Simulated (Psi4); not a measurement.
# InH2ClO (SMILES [OH][InH][Cl]): levels of theory compared

We compute a comparison of 3 runs (HF/def2-QZVPP, PBEh-3c/def2-mSVP, UPWB6K-D3(BJ)/def2-SVPD) of InH2ClO. 

The calculation is run with Psi4 1.11.

2 further runs of the same task are left out: 2 set aside as unsound or not needed.

### Step 1. The molecule

The species is InH2ClO (5 atoms), meant as a singlet with charge 0. SMILES: `[OH][InH][Cl]`. The coordinates come from a PBE0-D4/def2-TZVP relaxation. This is one conformer, not always the lowest.

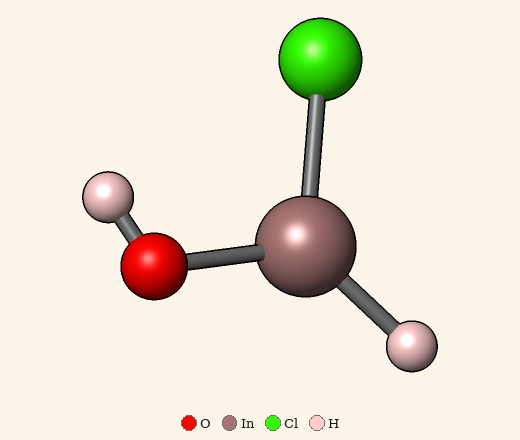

Viewed from a chosen angle; oxygen red, indium brown, chlorine green, hydrogen pink.

### Step 2. The charge distribution at HF/def2-QZVPP (density fitting, core potential) (run 1)

Contents of job.inp:

```
memory 1.6 GB

molecule system {
  0 1
  O
  In 1 r2
  Cl 2 r3 1 a3
  H 1 r4 2 a4 3 d4
  H 2 r5 1 a5 4 d5

  r2 = 1.967745
  r3 = 2.33333
  a3 = 109.84452
  r4 = 0.961173
  a4 = 111.63953
  d4 = 0.01517
  r5 = 1.68779
  a5 = 126.79842
  d5 = -179.97627
  no_reorient
  no_com
}

set globals {
  basis def2-QZVPP
}

result, w = energy("hf", return_wfn=True)
oeprop(w, "MULTIPOLE(3)", "MULLIKEN_CHARGES", "DIPOLE", "MAYER_INDICES", "NO_OCCUPATIONS", title="HF")
print_variables()
```

Launch:

```sh
$ psi4 -n 1 job.inp job.out
```

job.out:

```text
[...]
    !!!  WARNING: ECP capability is in beta. Please check occupations closely.  !!!
[...]
  Running in c1 symmetry.
[...]
  Nuclear repulsion =  168.631626514285784
[...]
  Multiplicity = 1
[...]
  Nalpha       = 24
  Nbeta        = 24
[...]
    Number of basis functions: 269
[...]
   @DF-RHF iter   1:  -724.68891287853285   -1.51559e+00   2.61340e-03 DIIS/ADIIS
[...]
   @DF-RHF iter   8:  -724.86782828639048   -3.68701e-07   5.26351e-07 DIIS
[...]
    Orbital Energies [Eh]
    ---------------------
    Doubly Occupied:
       1A   -104.809446     2A    -20.538567     3A    -10.535195
       4A     -8.001899     5A     -8.001027     6A     -8.000939
       7A     -5.419831     8A     -3.681874     9A     -3.675356
      10A     -3.672220    11A     -1.296711    12A     -1.098220
      13A     -1.066751    14A     -1.065349    15A     -1.063049
      16A     -1.057242    17A     -1.020436    18A     -0.644970
      19A     -0.562431    20A     -0.493500    21A     -0.485862
      22A     -0.460702    23A     -0.451796    24A     -0.441841
[...]
  @DF-RHF Final Energy:  -724.86782828639048
   => Energetics <=
    Nuclear Repulsion Energy =            168.6316265142857844
    One-Electron Energy =               -1411.9084215862326346
    Two-Electron Energy =                 518.4089667855564585
    Total Energy =                       -724.8678282863904769
[...]
 Multipole Moments:
 ------------------------------------------------------------------------------------
     Multipole            Electronic (a.u.)      Nuclear  (a.u.)        Total (a.u.)
 ------------------------------------------------------------------------------------
 L = 1.  Multiply by 2.5417464519 to convert [e a0] to [Debye]
 Dipole X            :          0.0005722           -0.0005898           -0.0000177
 Dipole Y            :         28.9991210          -28.4245239            0.5745971
 Dipole Z            :          4.2734018           -4.0257669            0.2476349
 Magnitude           :                                                    0.6256875
[...]
  Mulliken Charges: (a.u.)
   Center  Symbol    Alpha    Beta     Spin     Total
       1     O     4.37849  4.37849  0.00000 -0.75697
       2    IN     9.95192  9.95192  0.00000  1.09616
       3    CL     8.73537  8.73537  0.00000 -0.47074
       4     H     0.37446  0.37446  0.00000  0.25109
       5     H     0.55977  0.55977  0.00000 -0.11953
   Total alpha = 24.00000, Total beta = 24.00000, Total charge = -0.00000
  Mayer Bond Indices:
[...]
```

It took 7.2 s on 1 thread of AMD EPYC 7R43 (Zen 3), shared host; peak memory 0.54 GiB.

Atomic charges (e):

```
atom  Mulliken
  O1    -0.757
 In2    +1.096
 Cl3    -0.471
  H4    +0.251
  H5    -0.120
```

### Step 3. The energy at PBEh-3c/def2-mSVP (density fitting, core potential) (run 2)

Contents of job.in:

```
memory 1600 MB

molecule {
  0 1
  O     -1.390100     0.131800    -0.577000
  In     0.449500     0.401800     0.067200
  Cl     1.287900    -1.597300     0.930400
  H     -1.681700    -0.774800    -0.447000
  H      1.334300     1.838500     0.026500
}

set {
  reference rks
  guess     sapgau
  maxiter   100
}

E, wfn = energy('pbeh-3c', return_wfn=True)
```

Launch:

```sh
$ psi4 job.in job.out -n 1
```

job.out:

```text
[...]
    !!!  WARNING: ECP capability is in beta. Please check occupations closely.  !!!
[...]
  Running in c1 symmetry.
[...]
  Nuclear repulsion =  168.631609043869531
[...]
  Multiplicity = 1
[...]
  Nalpha       = 24
  Nbeta        = 24
[...]
    Number of basis functions: 63
[...]
   @DF-RKS iter   1:  -541.65334937845068   -5.41653e+02   8.56171e-02 DIIS/ADIIS
[...]
   @DF-RKS iter  13:  -726.16762003942949   -1.98276e-08   3.71040e-07 DIIS
[...]
    Orbital Energies [Eh]
    ---------------------
    Doubly Occupied:
       1A   -102.275047     2A    -19.481971     3A     -9.741307
       4A     -7.426582     5A     -7.422166     6A     -7.421606
       7A     -4.909144     8A     -3.278873     9A     -3.271902
      10A     -3.268244    11A     -1.070968    12A     -0.912442
      13A     -0.885761    14A     -0.884368    15A     -0.881310
      16A     -0.875865    17A     -0.841132    18A     -0.535942
      19A     -0.466852    20A     -0.398702    21A     -0.371045
      22A     -0.370263    23A     -0.353287    24A     -0.348826
[...]
  @DF-RKS Final Energy:  -726.16762003942949
   => Energetics <=
    Nuclear Repulsion Energy =            168.6316090438695312
    One-Electron Energy =               -1411.9072710414577614
    Two-Electron Energy =                 549.0301496251462368
    DFT Exchange-Correlation Energy =     -31.9298342410869544
    Empirical Dispersion Energy =           0.0077265740994853
    VV10 Nonlocal Energy =                  0.0000000000000000
    Total Energy =                       -726.1676200394294938
[...]
 Multipole Moments:
 ------------------------------------------------------------------------------------
     Multipole            Electronic (a.u.)      Nuclear  (a.u.)        Total (a.u.)
 ------------------------------------------------------------------------------------
 L = 1.  Multiply by 2.5417464519 to convert [e a0] to [Debye]
 Dipole X            :          2.5876119           -2.4960263            0.0915856
 Dipole Y            :         28.3386498          -27.8502220            0.4884277
 Dipole Z            :         -6.5988520            6.5035037           -0.0953482
 Magnitude           :                                                    0.5060048
[...]
```

Run time: 6.6 s. Hardware: 1 thread of AMD EPYC 7R43 (Zen 3), shared host; peak memory 0.52 GiB.

### Step 4. Energy and forces at UPWB6K-D3(BJ)/def2-SVPD (density fitting, core potential) (run 3)

Contents of input.inp:

```
memory 1600 mb

molecule molecule1 {
  O     -2.62690829     0.24906590    -1.09037197
  In     0.84943189     0.75929196     0.12698960
  Cl     2.43377828    -3.01845954     1.75820119
  H     -3.17795242    -1.46415980    -0.84470758
  H      2.52146157     3.47426148     0.05007774
  units au
}

set globals {
  basis def2-SVPD
  reference uks
  scf_type disk_df
}

result = gradient("pwb6k-d3(bj)")
```

Launch:

```sh
$ psi4 -n 1 input.inp input.out
```

input.out:

```text
[...]
    !!!  WARNING: ECP capability is in beta. Please check occupations closely.  !!!
[...]
  Running in c1 symmetry.
[...]
  Nuclear repulsion =  168.631608986548400
[...]
  Multiplicity = 1
[...]
  Nalpha       = 24
  Nbeta        = 24
[...]
    Number of basis functions: 98
[...]
   @DF-UKS iter   1:  -726.67103960856036   -1.00492e+00   8.09319e-03 ADIIS/DIIS
[...]
   @DF-UKS iter  12:  -726.93929338446446   -2.72848e-12   3.98670e-09 DIIS
[...]
   @S^2 Observed:               -1.065814104E-13
[...]
    Orbital Energies [Eh]
    ---------------------
    Alpha Occupied:
       1A   -102.621245     2A    -19.619519     3A     -9.811036
       4A     -7.483563     5A     -7.479586     6A     -7.479072
       7A     -4.939855     8A     -3.308401     9A     -3.301267
      10A     -3.297621    11A     -1.073513    12A     -0.930221
      13A     -0.906591    14A     -0.905984    15A     -0.903355
      16A     -0.896300    17A     -0.858939    18A     -0.546463
      19A     -0.476427    20A     -0.408865    21A     -0.385379
      22A     -0.384815    23A     -0.369101    24A     -0.362080
    Alpha Virtual:
      25A     -0.040832    26A     -0.034211    27A      0.017518
[...]
  @DF-UKS Final Energy:  -726.93929338446446
   => Energetics <=
    Nuclear Repulsion Energy =            168.6316089865484003
    One-Electron Energy =               -1411.5530168045697792
    Two-Electron Energy =                 546.6041924165845103
    DFT Exchange-Correlation Energy =     -30.6210940576625177
    Empirical Dispersion Energy =          -0.0009839253650591
    VV10 Nonlocal Energy =                  0.0000000000000000
    Total Energy =                       -726.9392933844644631
[...]
 Multipole Moments:
 ------------------------------------------------------------------------------------
     Multipole            Electronic (a.u.)      Nuclear  (a.u.)        Total (a.u.)
 ------------------------------------------------------------------------------------
 L = 1.  Multiply by 2.5417464519 to convert [e a0] to [Debye]
 Dipole X            :          2.6987300           -2.4960263            0.2027037
 Dipole Y            :         28.4512813          -27.8502221            0.6010592
 Dipole Z            :         -6.5858204            6.5035037           -0.0823167
 Magnitude           :                                                    0.6396382
[...]
  -Total Gradient:
     Atom            X                  Y                   Z
    ------   -----------------  -----------------  -----------------
       1        0.005498979030     0.009709614249    -0.000467924363
       2       -0.003816988929    -0.008470318224     0.000781126950
       3       -0.002389444197     0.005233013067    -0.002334621526
       4       -0.000013382674    -0.007702604184     0.002067387945
       5        0.000286486461     0.000753642341    -0.000087346239
[...]
```

Wall time 24 s (1 thread of AMD EPYC 7R43 (Zen 3), shared host); peak memory 0.89 GiB.

### Step 5. All runs side by side

```
run                                                      level        task         integration grid  energy (Eh)  dipole moment (D)  HOMO energy (eV)  LUMO energy (eV)  wall time
  1            HF/def2-QZVPP (density fitting, core potential)  properties                        –  -724.867828               1.59            -12.02              0.70      7.2 s
  2        PBEh-3c/def2-mSVP (density fitting, core potential)      energy  75 radial × 302 angular  -726.167620               1.29             -9.49             -0.96      6.6 s
  3  UPWB6K-D3(BJ)/def2-SVPD (density fitting, core potential)    gradient  75 radial × 302 angular  -726.939293               1.63             -9.85             -1.11       24 s
```

### Step 6. Summary of results

```
                       quantity          value
            run 3: total energy  -726.93929 Eh
           run 3: dipole moment         1.63 D
             run 3: HOMO energy       -9.85 eV
             run 3: LUMO energy       -1.11 eV
           run 3: HOMO–LUMO gap        8.74 eV
       run 3: dispersion energy   -2.58 kJ/mol
run 3: largest force on an atom     0.574 eV/Å
```

In words: The dipole moment (its size) runs from 1.29 D (PBEh-3c/def2-mSVP) to 1.63 D (UPWB6K-D3(BJ)/def2-SVPD). The two ends differ in method and basis. The HOMO–LUMO gap runs from 8.53 eV (PBEh-3c/def2-mSVP) to 12.73 eV (HF/def2-QZVPP). Totals of different functionals can't be ranked against each other. All runs together took 38 s, the longest 24 s.
